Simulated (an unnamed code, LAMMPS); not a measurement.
# Zr in place of Ti at several sites of amorphous TiO2 (84 atoms), part 4 of 4

Aim: make Zr in place of Ti at several sites of amorphous TiO2 (84 atoms), relax each, and compare their energies.

unnamed code; Kohn-Sham DFT, revPBE, PAW (set soft_2), plane waves.

The cell: 28 Ti and 56 O. The quench rate of 10 K/ps is many orders above laboratory rates. The starting topology of bonds comes from the classical model. Only the Γ point is sampled, in a cell whose shortest periodic width is 10 Å.

So far. Step 9 (Zr on a site of Ti, site Ti17): The relaxation converged after 22 steps, 1.54 eV below its start, with a largest force component of 0.038 eV/Å.

## (10) Zr on a site of Ti, site Ti24

The site has 4 bonded neighbours (O4) at 1.83 Å on average. 

File input.yaml:

```yaml
crystal:
  lattice:
    - [10.45772, 0.0, 0.0]
    - [0.0, 10.45772, 0.0]
    - [0.0, 0.0, 10.45772]
  atoms:
    [... atom lines 1 to 20 left out ...]
    - { symbol: Ti, position: [0.31515, 0.1203, 0.85972] }
    - { symbol: Ti, position: [0.40605, 0.74169, 0.05612] }
    - { symbol: Ti, position: [0.85989, 0.72986, 0.4739] }
    - { symbol: Zr, position: [0.88222, 0.9347, 0.20062], spin: 0.6 }
    - { symbol: Ti, position: [0.78678, 0.06376, 0.66617] }
    - { symbol: Ti, position: [0.6305, 0.67155, 0.71709] }
    - { symbol: Ti, position: [0.31916, 0.82672, 0.67571] }
    [... atom lines 28 to 84 left out ...]
magnetization:
  spin_polarized: true
kpoints:
  mp_grid: { grid: [1, 1, 1] }
hamiltonian:
  xc: revpbe
scf:
  occupations: { method: fermi_dirac, width: 0.025 }
  lower_state_search: "off"
output:
  forces: true
  eigenvalues: true
relax:
  f_tol: 0.05
  max_steps: 90
```

Launch:

```console
> dft run input.yaml --threads 4 --pin off --max-ram 8192MiB --backend cpu --events-out ev --progress --plain --runs-dir out
```

Numbers of over 12 decimals in the logs are rounded to 6 here.

The program printed:

```text
[...]
Crystal: 84 atoms, lattice volume = 1143.697 Å³
Basis set: ecut = 420 eV, 22335 PW (Γ), exchange–correlation on 144×144×144 points (8 copies of the dense FFT grid, shifted against one another)
Bands: 422, of which v1, the nominal top of the filled ones, is band 336 counted from 1 (335 counted from 0)
Symmetry: 1 space group operations
[...]
k-points: 1
[...]
Starting moments: Σ|m| = 3 μB on 5 of 84 sites
[...]
SCF iter   1: F=—  HF=-103727.866740 eV  |F-HF|=—  |Δ(HF+E_count)|=         —  Δρ=3.49e-2 (↑2.85e-2 ↓3.49e-2)  dr2=5.09e1  dr2_m=1.10e0  M=0.000 μB ∫|m|=0.564 μB  β_m=0.30  ethr=3.10e-3  ⟨swp⟩=5.0  Hψ=3064  notcnv=0  defer=45
[...]
SCF iter   3: F=—  HF=-103717.401700 eV  |F-HF|=—  |Δ(HF+E_count)|=    4.23e0  Δρ=1.15e-2 (↑1.15e-2 ↓1.04e-2)  dr2=4.30e0  dr2_m=3.10e-1  M=0.000 μB ∫|m|=0.401 μB  β_m=0.30  ethr=3.10e-3  ⟨swp⟩=2.0  Hψ=1313  notcnv=0  defer=147
[...]
SCF iter   7: F=—  HF=-103718.290655 eV  |F-HF|=—  |Δ(HF+E_count)|=   1.03e-1  Δρ=1.88e-3 (↑1.88e-3 ↓1.86e-3)  dr2=1.91e-2  dr2_m=3.14e-2  M=0.000 μB ∫|m|=0.156 μB  β_m=0.30  ethr=9.31e-6  ⟨swp⟩=2.0  Hψ=1342  notcnv=0  defer=146
[...]
SCF iter   9: F=—  HF=-103718.350980 eV  |F-HF|=—  |Δ(HF+E_count)|=   3.97e-2  Δρ=2.24e-4 (↑2.24e-4 ↓1.73e-4)  dr2=2.20e-3  dr2_m=1.46e-4  M=0.000 μB ∫|m|=0.022 μB  β_m=0.75  ethr=1.89e-6  ⟨swp⟩=2.0  Hψ=1184  notcnv=0  defer=146
[...]
SCF iter  13: F=-103718.355685 eV  HF=-103718.355683 eV  |F-HF|=2.40e-6  |Δ(HF+E_count)|=   3.84e-5  Δρ=1.78e-5 (↑1.78e-5 ↓1.39e-5)  dr2=8.39e-6  dr2_m=1.48e-6  M=0.000 μB ∫|m|=0.002 μB  β_m=0.79  ethr=9.30e-9  ⟨swp⟩=9.0  Hψ=3558  notcnv=0
SCF iter  14: F=-103718.355685 eV  HF=-103718.355690 eV  |F-HF|=4.92e-6  |Δ(HF+E_count)|=   7.23e-6  Δρ=1.23e-5 (↑1.22e-5 ↓1.23e-5)  dr2=7.24e-6  dr2_m=1.64e-7  M=0.000 μB ∫|m|=0.001 μB  ethr=1.25e-9  ⟨swp⟩=2.0  Hψ=2475  notcnv=0
[...]
SCF 1 converged in 14 iterations: F = -103718.355685 eV  dr2 = 7.24e-6
[...]
relax step   1: F+E_penalty+E_count = -103718.35568490 eV  Δ(F+E_penalty+E_count) = +0.000e0 eV  max|allowed force component| = 5.364e0 eV/Å  Δτ_max = 0.0000 Å  (14 SCF iters, dr2 threshold 6.25e-5 eV, accepted)
[... from here on, the SCF cycles and remarks between the steps are left out ...]
relax step   2: F+E_penalty+E_count = -103719.56434305 eV  Δ(F+E_penalty+E_count) = -1.209e0 eV  max|allowed force component| = 9.006e-1 eV/Å  Δτ_max = 0.1412 Å  (8 SCF iters, dr2 threshold 1.00e-4 eV, accepted)
relax step   3: F+E_penalty+E_count = -103719.68331818 eV  Δ(F+E_penalty+E_count) = -1.190e-1 eV  max|allowed force component| = 3.789e-1 eV/Å  Δτ_max = 0.0724 Å  (7 SCF iters, dr2 threshold 5.07e-5 eV, accepted)
relax step   4: F+E_penalty+E_count = -103719.80677018 eV  Δ(F+E_penalty+E_count) = -1.235e-1 eV  max|allowed force component| = 5.866e-1 eV/Å  Δτ_max = 0.1483 Å  (9 SCF iters, dr2 threshold 8.97e-6 eV, accepted)
relax step   5: F+E_penalty+E_count = -103719.88371315 eV  Δ(F+E_penalty+E_count) = -7.694e-2 eV  max|allowed force component| = 4.823e-1 eV/Å  Δτ_max = 0.0743 Å  (6 SCF iters, dr2 threshold 6.09e-5 eV, accepted)
relax step   6: F+E_penalty+E_count = -103719.92404172 eV  Δ(F+E_penalty+E_count) = -4.033e-2 eV  max|allowed force component| = 1.965e-1 eV/Å  Δτ_max = 0.0684 Å  (7 SCF iters, dr2 threshold 1.00e-4 eV, accepted)
relax step   7: F+E_penalty+E_count = -103719.95098869 eV  Δ(F+E_penalty+E_count) = -2.695e-2 eV  max|allowed force component| = 1.232e-1 eV/Å  Δτ_max = 0.0414 Å  (8 SCF iters, dr2 threshold 6.41e-6 eV, accepted)
relax step   8: F+E_penalty+E_count = -103719.84290767 eV  Δ(F+E_penalty+E_count) = +1.081e-1 eV  max|allowed force component| = 8.897e-1 eV/Å  Δτ_max = 0.2000 Å  (10 SCF iters, dr2 threshold 2.52e-6 eV, rejected (line search))
relax step   9: F+E_penalty+E_count = -103719.97239217 eV  Δ(F+E_penalty+E_count) = -2.140e-2 eV  max|allowed force component| = 8.508e-2 eV/Å  Δτ_max = 0.0841 Å  (12 SCF iters, accepted)
relax step  10: F+E_penalty+E_count = -103719.97607675 eV  Δ(F+E_penalty+E_count) = -3.685e-3 eV  max|allowed force component| = 7.723e-2 eV/Å  Δτ_max = 0.0197 Å  (7 SCF iters, dr2 threshold 2.85e-6 eV, accepted)
relax step  11: F+E_penalty+E_count = -103719.96640083 eV  Δ(F+E_penalty+E_count) = +9.676e-3 eV  max|allowed force component| = 1.554e-1 eV/Å  Δτ_max = 0.1500 Å  (9 SCF iters, dr2 threshold 2.84e-6 eV, rejected (line search))
relax step  12: F+E_penalty+E_count = -103719.98176396 eV  Δ(F+E_penalty+E_count) = -5.687e-3 eV  max|allowed force component| = 3.369e-2 eV/Å  Δτ_max = 0.0674 Å  (11 SCF iters, accepted)
SCF converged after 11 iterations
Magnetization: 0.0000 μB (336.0000 up, 336.0000 down)
Absolute magnetization: 0.0000 μB (∫|ρ↑−ρ↓|, with the PAW one-centre terms)
[...]
Per-site moments (μB) at R_I (Å): [(-3.734716033886589e-8, 0.750498), (-3.320503837596557e-9, 0.770639), (1.710653167560496e-8, 0.741687), (3.50963233101575e-8, 0.745810), (7.297450512900557e-9, 0.750165), [...]
Free energy (F): -103719.981764 eV
[...]
Internal energy: -103719.981764 eV  (E = F + TS)
E sigma→0 (E₀):  -103719.981764 eV
Fermi energy:    6.668539 eV
[...]
Σ components = -103719.981764   (vs F -103719.981764, Δ=0.00e0)
--- Forces (eV/Å), atoms counted from 1 ---
  atom   1  Ti     0.00455897    -0.01290378    -0.00354126
  atom   2  Ti     0.00501919     0.00333496    -0.00093535
  atom   3  Ti     0.00117486     0.00060007     0.00182885
  atom   4  Ti     0.00574900     0.00397439     0.01403510
[...]
atom  84  O     -0.00245042    -0.00162957     0.00351167
  max |Σ_I F_I| component: 1.11e-4 eV/Å
--- Band table (eV) ---
[...]
--- Relaxed structure (12 steps of the walk, 10 accepted, 0 SCFs on fresh bases) ---
  F+E_penalty+E_count = -103719.98176396 eV   max|allowed force component| = 3.369e-2 eV/Å
  atoms:
    - { symbol: Ti, position: [0.182508, 0.867481, 0.353903] }
    - { symbol: Ti, position: [0.385485, 0.210131, 0.534789] }
    - { symbol: Ti, position: [0.361505, 0.094925, 0.196707] }
    - { symbol: Ti, position: [0.674086, 0.939048, 0.952660] }
[...]
- { symbol: O, position: [0.052412, 0.251796, 0.458839] }
```

It took 3.6 min on 4 threads of Intel Xeon Platinum 8488C (Sapphire Rapids), shared host; peak memory 2.8 GiB.

The relaxation converged after 12 steps, 1.63 eV below its start, with a largest force component of 0.034 eV/Å.

A closer look about the Zr atom, after relaxation: 10 atoms, nearest first, numbered in the order of the input, with positions taken from that point.

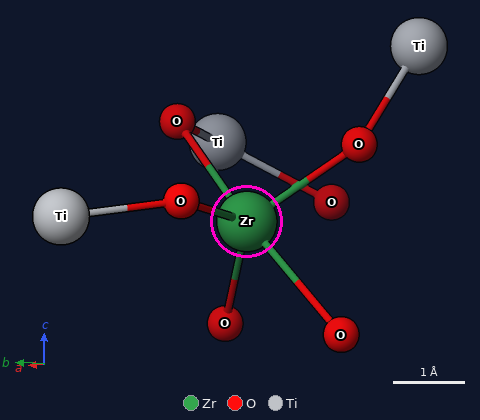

The atoms of the table, within 3.6 Å (arrows a, b, c point along x, y, z); some may hide others; the central atom is ringed.

| atom | x | y | z | distance (Å) | bonds |
| --- | --- | --- | --- | --- | --- |
| Zr24 | 0.00 | 0.00 | 0.00 | 0.00 | 5 |
| O76 | -0.83 | -1.35 | 1.12 | 1.94 | 2 |
| O57 | -1.16 | 1.55 | 0.17 | 1.95 | 2 |
| O81 | 1.40 | -0.33 | -1.38 | 1.99 | 2 |
| O39 | 1.54 | 0.42 | 1.48 | 2.18 | 3 |
| O77 | -1.27 | -0.93 | -1.63 | 2.27 | 3 |
| Ti1 | 2.92 | -0.84 | 1.30 | 3.30 | 4 |
| O46 | 2.33 | -2.37 | 0.48 | 3.36 | 2 |
| Ti5 | -0.97 | 3.34 | -0.11 | 3.48 | 4 |
| Ti23 | -0.55 | -2.38 | 2.58 | 3.55 | 4 |

The column of bonds counts only the pairs O-Ti within 2.64 Å, O-Zr within 2.82 Å; other neighbours, such as metal atoms beside each other in a compound, aren't counted, and periodic images can show an atom twice.

The largest move is 0.40 Å, by Zr24.

## (11) The sites compared

All these cells hold the same atoms, so their energies can be compared with no chemical potential.

| site | neighbours | mean distance (Å) | atoms within 6 Å | energy over the best site (eV) | before relaxation (eV) | gain on relaxing (eV) |
| --- | --- | --- | --- | --- | --- | --- |
| Ti17 | O5 | 1.94 | 64 | 0.00 | 0.00 | 1.54 |
| Ti27 | O4 | 1.85 | 62 | 0.21 | 0.34 | 1.67 |
| Ti2 | O5 | 1.93 | 60 | 0.28 | 0.10 | 1.35 |
| Ti7 | O4 | 1.86 | 65 | 0.29 | 0.11 | 1.36 |
| Ti21 | O6 | 2.08 | 63 | 0.42 | 0.08 | 1.19 |
| Ti24 | O4 | 1.83 | 62 | 0.77 | 0.86 | 1.63 |

Neighbours are those of the relaxed host within 2.64 Å (O-Ti); other pairs aren't counted.

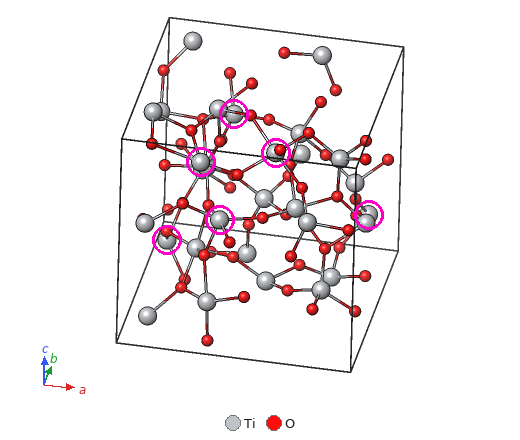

The relaxed cell with the tried sites ringed. Bonds to atoms that aren't drawn are left out. Some periodic images of atoms are drawn too.

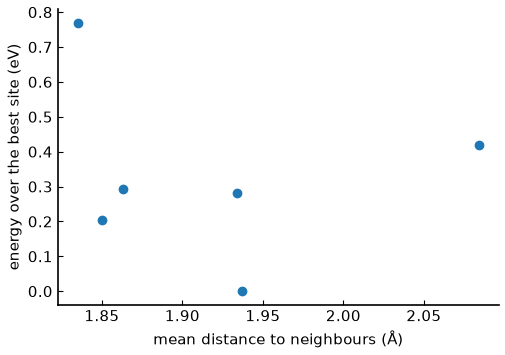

Site energy against the site's surroundings.

## (12) Findings

The cheapest site is Ti17 (5 neighbours, O5); the dearest, Ti24 (4 neighbours, O4), costs 0.77 eV more. By coordination the energies over the best site are 0.21 to 0.77 eV with 4 neighbours, 0.00 to 0.28 eV with 5 neighbours and 0.42 eV with 6 neighbours. Relaxation gains 1.2 to 1.7 eV and leaves the best site the same.

Caveats: Defects are neutral and interact with their images. The reference ran with fixed occupations, but 6 of the 6 defect cells with fermi-dirac smearing of 0.025 eV, spin polarised. In a disordered cell the relaxation can also rearrange atoms far from the site. In the spin-polarised runs the search for a state of lower energy was switched off. Only 6 of the 28 Ti sites were tried; unless symmetry makes the others alike to these, a cheaper one may exist.

The DFT runs together took 26 min of wall time.

[Logs are printed without paths, hosts, clocks, repeated set-up lines and the standing remarks that a program may print on its own settings, such as how far it seeks lower states.]

[Hosts, paths, dates, database ids (printed as entryN), source tags and the programs' standing remarks are cut or masked in the printed files.]
